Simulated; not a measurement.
## Geometry relaxation of Si$_{3}$H$_{8}$ (charge +1)

- system: Si$_{3}$H$_{8}$, charge +1, multiplicity 2
- method: r2SCAN/def2-SVP, UKS

The geometry comes from this level: PBE0-D4/def2-TZVP. Figures and captions count atoms from 1; the log counts them from 0 in places.

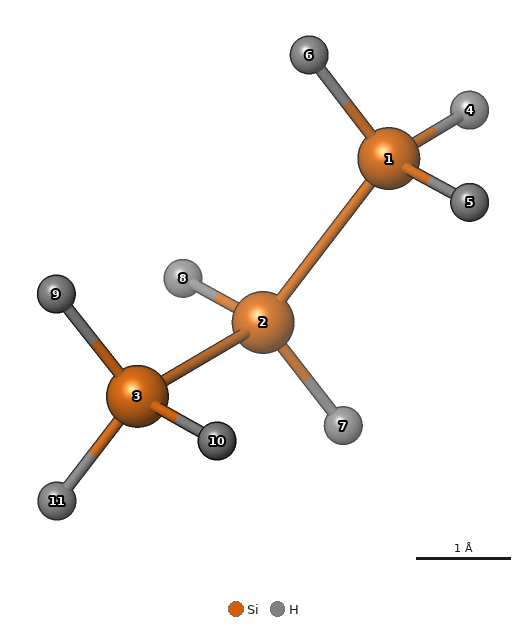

**Figure 1.** The starting structure (ball-and-stick view, seen at an oblique angle; atoms are numbered from 1 in the order of the input).

### The input
```yaml
basis:
  gaussian: {orbitals: def2-SVP}
crystal:
  periodic: [false, false, false]
  atoms:
    - {symbol: Si, position_ang: [-1.292570, 1.366730, -0.525270]}
    - {symbol: Si, position_ang: [-0.462570, -0.807300, -0.296320]}
    - {symbol: Si, position_ang: [1.631930, -0.774400, 0.742750]}
    - {symbol: H, position_ang: [-2.625850, 1.367720, -1.185120]}
    - {symbol: H, position_ang: [-0.354030, 2.180440, -1.344070]}
    - {symbol: H, position_ang: [-1.422540, 2.000090, 0.814640]}
    - {symbol: H, position_ang: [-0.343400, -1.440160, -1.640160]}
    - {symbol: H, position_ang: [-1.410380, -1.620800, 0.516390]}
    - {symbol: H, position_ang: [1.515950, -0.154940, 2.090430]}
    - {symbol: H, position_ang: [2.583820, 0.031780, -0.068050]}
    - {symbol: H, position_ang: [2.179610, -2.149160, 0.894770]}
total_charge: 1
magnetization: {spin_polarized: true, initial_magnetization: 1}
hamiltonian: {xc: {name: r2SCAN}}
relax: {}
```

Run on 1 thread of Intel Xeon (Granite Rapids), 32 GiB of memory available, shared host.

Run as:
```bash
dft run molecule.yaml --threads 1 --pin off --max-ram 3480MiB --events-out events.jsonl --progress --plain --runs-dir runs
```

### The program's output
```
The last accepted step is kept in runs//last_step.txt (removed where the run ends without a failure and the disk answers)
Functional definition: r2SCAN
  name "r2SCAN"
  parameter k0 = 0.174
  parameter k1 = 0.065
  parameter a1 = 4.9479
  exchange = r2scan_x(k0 = k0, k1 = k1, a1 = a1)
  correlation = r2scan_c
1052 factors; their error is unknown
mean field evaluation 1: about -23742.3635 eV, gradient 9.5e0 eV
mean field evaluation 2: about -23743.0752 eV, gradient 4.1e0 eV
mean field evaluation 4: about -23743.2113 eV, gradient 3.8e-1 eV
mean field evaluation 8: about -23743.2111 eV, gradient 4.7e-2 eV
mean field evaluation 16: about -23743.1128 eV, gradient 3.7e-5 eV
mean field evaluation 32: about -23741.9306 eV, gradient 2.5e0 eV
mean field -23743.11281010 eV, -872.5433021113 hartree, gradient 3.7e-5 eV, S^2 0.757551; 6 other end points of the search recorded, 0 dependent functions left out
the calculation of the forces begins
reference -23743.11282353 eV, -872.5433026047 hartree; 25, 24 occupied and 69, 70 virtual orbitals, 1052 factors
relax step   1: F+E_penalty+E_count = -23743.11281010 eV  Δ(F+E_penalty+E_count) = +0.000e0 eV  max|allowed force component| = 2.468e0 eV/Å  Δτ_max = 0.0000 Å  (125 SCF iters, accepted)
these checks for a lower state are left out or cut short: starts, cluster_reference, orbital_swaps, neighbouring_geometries, increment
1052 factors; their error is unknown
mean field -23743.74387263 eV, -872.5664932315 hartree, gradient 2.2e-5 eV, S^2 0.757013; 0 other end points of the search recorded, 0 dependent functions left out
the calculation of the forces begins
reference -23743.74388606 eV, -872.5664937250 hartree; 25, 24 occupied and 69, 70 virtual orbitals, 1052 factors
relax step   2: F+E_penalty+E_count = -23743.74387263 eV  Δ(F+E_penalty+E_count) = -6.311e-1 eV  max|allowed force component| = 4.829e-1 eV/Å  Δτ_max = 0.1949 Å  (34 SCF iters, accepted)
these checks for a lower state are left out or cut short: starts, cluster_reference, orbital_swaps, neighbouring_geometries, increment
1052 factors; their error is unknown
mean field -23743.83048178 eV, -872.5696760589 hartree, gradient 8.0e-6 eV, S^2 0.756587; 0 other end points of the search recorded, 0 dependent functions left out
the calculation of the forces begins
reference -23743.83049498 eV, -872.5696765441 hartree; 25, 24 occupied and 69, 70 virtual orbitals, 1052 factors
relax step   3: F+E_penalty+E_count = -23743.83048178 eV  Δ(F+E_penalty+E_count) = -8.661e-2 eV  max|allowed force component| = 1.717e-1 eV/Å  Δτ_max = 0.1928 Å  (33 SCF iters, accepted)
these checks for a lower state are left out or cut short: starts, cluster_reference, orbital_swaps, neighbouring_geometries, increment
1052 factors; their error is unknown
mean field evaluation 64: about -23743.8387 eV, gradient 3.4e-5 eV
mean field -23743.83872000 eV, -872.5699788082 hartree, gradient 1.3e-5 eV, S^2 0.756575; 0 other end points of the search recorded, 0 dependent functions left out
the calculation of the forces begins
reference -23743.83873315 eV, -872.5699792913 hartree; 25, 24 occupied and 69, 70 virtual orbitals, 1052 factors
relax step   4: F+E_penalty+E_count = -23743.83872000 eV  Δ(F+E_penalty+E_count) = -8.238e-3 eV  max|allowed force component| = 4.374e-2 eV/Å  Δτ_max = 0.0314 Å  (34 SCF iters, accepted)
these checks for a lower state are left out or cut short: starts, cluster_reference, orbital_swaps, neighbouring_geometries, increment
1052 factors; their error is unknown
mean field -23743.84357035 eV, -872.5701570551 hartree, gradient 1.7e-5 eV, S^2 0.756577; 0 other end points of the search recorded, 0 dependent functions left out
the calculation of the forces begins
reference -23743.84358346 eV, -872.5701575370 hartree; 25, 24 occupied and 69, 70 virtual orbitals, 1052 factors
relax step   5: F+E_penalty+E_count = -23743.84357035 eV  Δ(F+E_penalty+E_count) = -4.850e-3 eV  max|allowed force component| = 6.075e-2 eV/Å  Δτ_max = 0.0388 Å  (32 SCF iters, accepted)
these checks for a lower state are left out or cut short: starts, cluster_reference, orbital_swaps, neighbouring_geometries, increment
1052 factors; their error is unknown
mean field -23743.84797880 eV, -872.5703190628 hartree, gradient 2.3e-5 eV, S^2 0.756599; 0 other end points of the search recorded, 0 dependent functions left out
the calculation of the forces begins
reference -23743.84799189 eV, -872.5703195437 hartree; 25, 24 occupied and 69, 70 virtual orbitals, 1052 factors
relax step   6: F+E_penalty+E_count = -23743.84797880 eV  Δ(F+E_penalty+E_count) = -4.408e-3 eV  max|allowed force component| = 1.332e-2 eV/Å  Δτ_max = 0.0493 Å  (32 SCF iters, accepted)
these checks for a lower state are left out or cut short: starts, cluster_reference, orbital_swaps, neighbouring_geometries, increment
1052 factors; their error is unknown
mean field -23743.84917854 eV, -872.5703631523 hartree, gradient 1.6e-5 eV, S^2 0.756597; 0 other end points of the search recorded, 0 dependent functions left out
the calculation of the forces begins
reference -23743.84919160 eV, -872.5703636324 hartree; 25, 24 occupied and 69, 70 virtual orbitals, 1052 factors
relax step   7: F+E_penalty+E_count = -23743.84917854 eV  Δ(F+E_penalty+E_count) = -1.200e-3 eV  max|allowed force component| = 4.730e-3 eV/Å  Δτ_max = 0.0291 Å  (33 SCF iters, accepted)
these checks for a lower state are left out or cut short: starts, cluster_reference, orbital_swaps, neighbouring_geometries, increment
1052 factors; their error is unknown
mean field -23743.84952788 eV, -872.5703759903 hartree, gradient 1.7e-5 eV, S^2 0.756598; 0 other end points of the search recorded, 0 dependent functions left out
the calculation of the forces begins
reference -23743.84954092 eV, -872.5703764695 hartree; 25, 24 occupied and 69, 70 virtual orbitals, 1052 factors
relax step   8: F+E_penalty+E_count = -23743.84952788 eV  Δ(F+E_penalty+E_count) = -3.493e-4 eV  max|allowed force component| = 6.311e-3 eV/Å  Δτ_max = 0.0300 Å  (32 SCF iters, accepted)
1052 factors; their error is unknown
mean field evaluation 96: about -23743.9515 eV, gradient 9.9e-2 eV
```

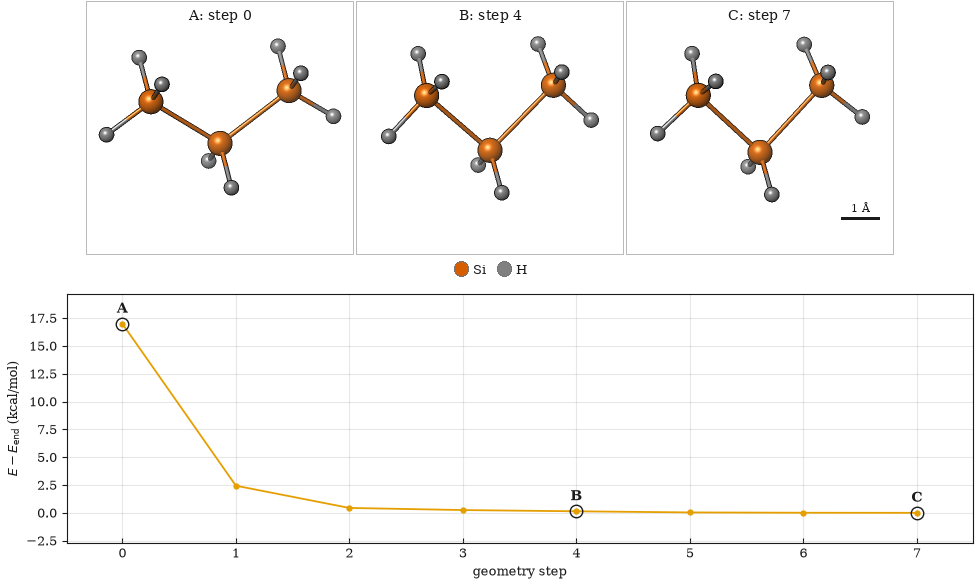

**Figure 2.** Frames of the relaxation (ball-and-stick view, seen at a tilt) above the curves, on which the letters mark them (the first geometry is step 0 here and step 1 in the log).

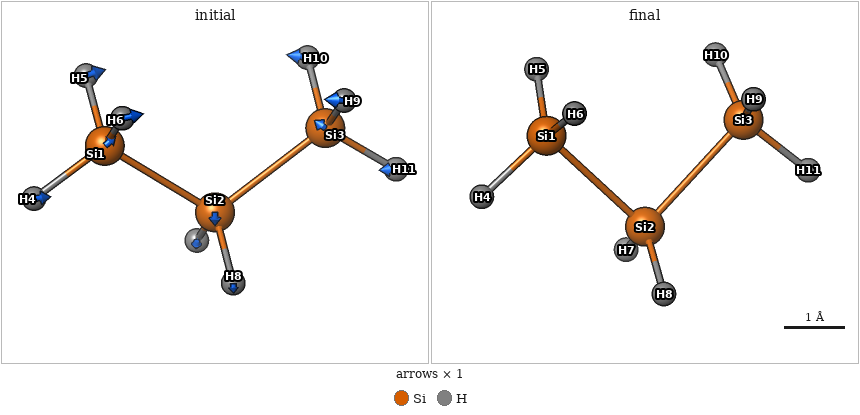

**Figure 3.** Before (left) and after (right) the relaxation, at one scale (ball-and-stick view, seen at a tilt). The blue arrows give the displacements, at true length. The largest moves after the best rigid fit, 0.38 Å, are those of H5, H6, H9 and H10. Largest moves by element: H 0.38 Å, Si 0.26 Å. Distances before and after: Si1–Si2 2.338 → 2.451 Å, Si1–H4 1.488 → 1.498 Å, Si1–H5 1.488 → 1.482 Å, Si2–H7 1.490 → 1.486 Å. Among the angles that change: Si1–Si2–Si3 110.4° → 88.8°, Si2–Si1–H4 111.2° → 93.3°, H5–Si1–H6 108.5° → 115.7°. After 7 geometry steps the energy has fallen by 17.0 kcal/mol. The largest force component goes from 2.5 to 0.0063 eV/Å. (Atoms are counted from 1 in the order of the input.)

```
mean field -23743.84952788 eV, -872.5703759903 hartree, gradient 1.7e-5 eV, S^2 0.756598; 1 other end points of the search recorded, 0 dependent functions left out
the calculation of the forces begins
reference -23743.84954092 eV, -872.5703764695 hartree; 25, 24 occupied and 69, 70 virtual orbitals, 1052 factors
Total energy: -23743.84954092 eV, -872.5703764695 hartree
Atom 0 at    -1.059542     1.387208    -0.408217 Å, force    -0.003706    -0.005144    -0.002156 eV/Å
Atom 1 at    -0.582143    -1.016406    -0.373624 Å, force     0.001972     0.003332     0.001022 eV/Å
Atom 2 at     1.552999    -0.525645     0.724924 Å, force    -0.002765    -0.005910    -0.001705 eV/Å
Atom 3 at    -2.385953     1.200733    -1.078492 Å, force     0.005284     0.002073     0.002840 eV/Å
Atom 4 at    -0.019690     2.032269    -1.244946 Å, force    -0.002609     0.000802     0.001480 eV/Å
Atom 5 at    -1.127919     1.844870     1.000113 Å, force    -0.000423     0.001261    -0.002904 eV/Å
Atom 6 at    -0.406695    -1.583206    -1.736023 Å, force    -0.001500    -0.000464     0.002764 eV/Å
Atom 7 at    -1.514768    -1.771592     0.502776 Å, force     0.001299     0.000073    -0.002856 eV/Å
Atom 8 at     1.243420     0.104052     2.030745 Å, force     0.002565    -0.001014    -0.001583 eV/Å
Atom 9 at     2.354196     0.296950    -0.212589 Å, force     0.000351    -0.001320     0.002795 eV/Å
Atom 10 at     1.946067    -1.969233     0.795324 Å, force    -0.000470     0.006311     0.000302 eV/Å
Dipole moment:    -0.005548    -0.009705    -0.003571 e Å
```

### Trajectory as extended XYZ (Å, eV, eV/Å), 8 frames, from step=1 to step=8
```
11
Properties=species:S:1:pos:R:3:forces:R:3 step=1 energy=-23743.11281
Si   -1.2926    1.3667   -0.5253    0.1023   2.4677   0.2568
Si   -0.4626   -0.8073   -0.2963   -1.1009  -1.9213  -0.7053
Si    1.6319   -0.7744    0.7428    1.9501   1.1148   1.0589
H    -2.6258    1.3677   -1.1851   -0.1796  -0.7848  -0.1545
H    -0.3540    2.1804   -1.3441    0.2287  -0.2749  -0.0558
H    -1.4225    2.0001    0.8146    0.1133  -0.2944   0.1776
H    -0.3434   -1.4402   -1.6402    0.0435   0.0431  -0.0277
H    -1.4104   -1.6208    0.5164    0.0019   0.0361   0.0566
H     1.5159   -0.1549    2.0904   -0.3582   0.0502  -0.0266
H     2.5838    0.0318   -0.0680   -0.2417   0.0697  -0.2593
H     2.1796   -2.1492    0.8948   -0.5594  -0.5062  -0.3207
11
Properties=species:S:1:pos:R:3:forces:R:3 step=2 energy=-23743.74387
Si   -1.2243    1.4651   -0.4833   -0.2252   0.2161  -0.0933
Si   -0.5055   -0.8823   -0.3238   -0.1699  -0.2969  -0.1094
Si    1.6834   -0.6637    0.7775    0.2664  -0.1439   0.1203
H    -2.5615    1.1845   -1.1686    0.4829  -0.1170   0.2293
H    -0.2488    2.1741   -1.3558   -0.0197  -0.0644   0.0972
H    -1.3673    1.9853    0.9040    0.0692  -0.0495  -0.0822
H    -0.3537   -1.4772   -1.6788    0.0066   0.0016  -0.0129
H    -1.4448   -1.6619    0.5263   -0.0061  -0.0007   0.0133
H     1.4494   -0.0808    2.1270   -0.0117   0.0099  -0.1180
H     2.5677    0.1145   -0.1323   -0.1000  -0.0054   0.0617
H     2.0054   -2.1577    0.8077   -0.2925   0.4503  -0.1059
11
Properties=species:S:1:pos:R:3:forces:R:3 step=3 energy=-23743.83048
Si   -1.1177    1.4374   -0.4328   -0.1074  -0.1489  -0.0657
Si   -0.5463   -0.9536   -0.3501    0.0554   0.0967   0.0354
Si    1.6174   -0.5651    0.7532   -0.0764  -0.1717  -0.0519
H    -2.4172    1.0727   -1.1065    0.1099   0.0856   0.0616
H    -0.1432    2.1429   -1.3010   -0.0015  -0.0419   0.0222
H    -1.2575    1.9547    0.9506    0.0195  -0.0385  -0.0200
H    -0.3871   -1.5397   -1.7078    0.0320   0.0437  -0.0002
H    -1.4836   -1.7254    0.5089    0.0165   0.0409   0.0313
H     1.3824    0.0181    2.0970   -0.0256  -0.0053  -0.0399
H     2.4967    0.2126   -0.1541   -0.0465  -0.0090   0.0023
H     1.8561   -2.0546    0.7426    0.0240   0.1484   0.0247
11
Properties=species:S:1:pos:R:3:forces:R:3 step=4 energy=-23743.83872
Si   -1.1107    1.4229   -0.4306   -0.0066  -0.0150  -0.0045
Si   -0.5444   -0.9502   -0.3489   -0.0233  -0.0408  -0.0150
Si    1.6028   -0.5638    0.7461   -0.0094  -0.0130  -0.0057
H    -2.4090    1.0803   -1.1017    0.0083   0.0437   0.0078
H    -0.1259    2.1178   -1.2937    0.0028  -0.0138   0.0082
H    -1.2395    1.9297    0.9566    0.0092  -0.0128  -0.0045
H    -0.3769   -1.5267   -1.7094    0.0054   0.0117   0.0070
H    -1.4795   -1.7135    0.5196    0.0081   0.0120   0.0016
H     1.3553    0.0261    2.0834   -0.0100   0.0014  -0.0129
H     2.4689    0.2204   -0.1664   -0.0163   0.0001  -0.0002
H     1.8589   -2.0429    0.7450    0.0318   0.0265   0.0181
11
Properties=species:S:1:pos:R:3:forces:R:3 step=5 energy=-23743.84357
Si   -1.0943    1.4114   -0.4235   -0.0402  -0.0022  -0.0203
Si   -0.5549   -0.9686   -0.3557   -0.0348  -0.0607  -0.0225
Si    1.5868   -0.5517    0.7392    0.0147  -0.0425   0.0036
H    -2.4028    1.1139   -1.0956    0.0144   0.0263   0.0094
H    -0.0979    2.0954   -1.2801    0.0204  -0.0053  -0.0005
H    -1.2098    1.9074    0.9677    0.0125  -0.0065   0.0160
H    -0.3852   -1.5429   -1.7175    0.0028   0.0169   0.0220
H    -1.4899   -1.7301    0.5155    0.0179   0.0192  -0.0087
H     1.3261    0.0469    2.0691   -0.0155   0.0140   0.0038
H     2.4384    0.2409   -0.1780   -0.0075   0.0152  -0.0127
H     1.8834   -2.0227    0.7590    0.0153   0.0257   0.0099
11
Properties=species:S:1:pos:R:3:forces:R:3 step=6 energy=-23743.84798
Si   -1.0821    1.4017   -0.4182   -0.0036  -0.0133  -0.0029
Si   -0.5685   -0.9925   -0.3647    0.0040   0.0069   0.0026
Si    1.5740   -0.5429    0.7337   -0.0092  -0.0092  -0.0054
H    -2.4004    1.1628   -1.0896    0.0054   0.0052   0.0032
H    -0.0630    2.0658   -1.2649    0.0098  -0.0025   0.0038
H    -1.1735    1.8779    0.9823    0.0092  -0.0026   0.0050
H    -0.3945   -1.5610   -1.7266   -0.0037  -0.0049   0.0002
H    -1.5014   -1.7487    0.5106   -0.0018  -0.0047  -0.0038
H     1.2878    0.0717    2.0516   -0.0062   0.0086  -0.0016
H     2.3999    0.2651   -0.1944   -0.0057   0.0087  -0.0028
H     1.9216   -2.0000    0.7802    0.0019   0.0077   0.0017
11
Properties=species:S:1:pos:R:3:forces:R:3 step=7 energy=-23743.84918
Si   -1.0711    1.3942   -0.4133    0.0027  -0.0001   0.0013
Si   -0.5751   -1.0041   -0.3690   -0.0024  -0.0042  -0.0015
Si    1.5634   -0.5347    0.7292   -0.0012   0.0028  -0.0004
H    -2.3934    1.1815   -1.0843    0.0008   0.0026   0.0007
H    -0.0415    2.0500   -1.2541    0.0037  -0.0033  -0.0004
H    -1.1503    1.8625    0.9907    0.0022  -0.0035   0.0027
H    -0.4018   -1.5733   -1.7306    0.0016   0.0006  -0.0027
H    -1.5081   -1.7612    0.5051   -0.0012   0.0001   0.0028
H     1.2667    0.0885    2.0409   -0.0047   0.0016  -0.0003
H     2.3775    0.2815   -0.2025   -0.0032   0.0018  -0.0033
H     1.9337   -1.9850    0.7877    0.0017   0.0019   0.0010
11
Properties=species:S:1:pos:R:3:forces:R:3 step=8 energy=-23743.84953
Si   -1.0595    1.3872   -0.4082   -0.0037  -0.0051  -0.0022
Si   -0.5821   -1.0164   -0.3736    0.0020   0.0033   0.0010
Si    1.5530   -0.5256    0.7249   -0.0028  -0.0059  -0.0017
H    -2.3860    1.2007   -1.0785    0.0053   0.0021   0.0028
H    -0.0197    2.0323   -1.2449   -0.0026   0.0008   0.0015
H    -1.1279    1.8449    1.0001   -0.0004   0.0013  -0.0029
H    -0.4067   -1.5832   -1.7360   -0.0015  -0.0005   0.0028
H    -1.5148   -1.7716    0.5028    0.0013   0.0001  -0.0029
H     1.2434    0.1041    2.0307    0.0026  -0.0010  -0.0016
H     2.3542    0.2969   -0.2126    0.0004  -0.0013   0.0028
H     1.9461   -1.9692    0.7953   -0.0005   0.0063   0.0003
```

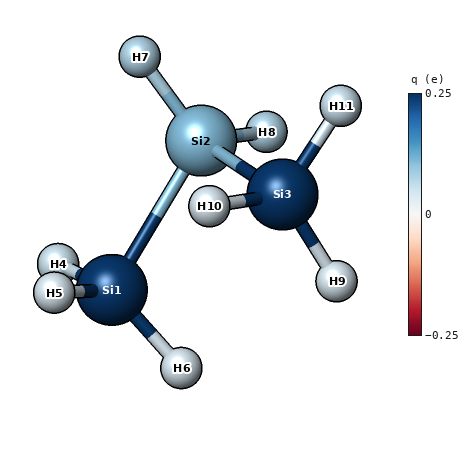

**Figure 4.** Mulliken charges, as the colour of each atom (ball-and-stick view, seen at a tilt; atoms are numbered from 1 in the order of the input). By element: Si +0.11 to +0.24 and H +0.04 to +0.07 e.

### Results in brief

- outcome: converged
- total energy: −872.570376 hartree
- basis functions: 94
- largest force: 0.007 eV/Å
- ⟨S²⟩: 0.757
- SCF solution under orbital rotations: stable
- wall time: 52 s
- peak memory: 0.28 GiB
